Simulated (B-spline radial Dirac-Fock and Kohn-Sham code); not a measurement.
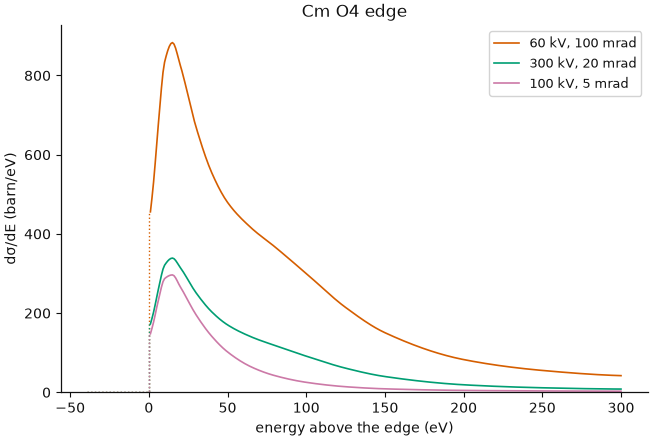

Energy-differential cross section of an inner-shell edge in electron energy loss, for the beam voltage and collection angle in the key. Species: neutral curium, O4 (5d3/2) edge at 124.0 eV. The calculation used the first Born approximation on oscillator strengths in a Dirac–Hartree–Slater potential with a Latter tail, continuum alone (no white lines or fine structure) (a B-spline radial code).

**What partial cross section goes with a 100 eV window at 60 kV, 100 mrad?**

52800 barn.
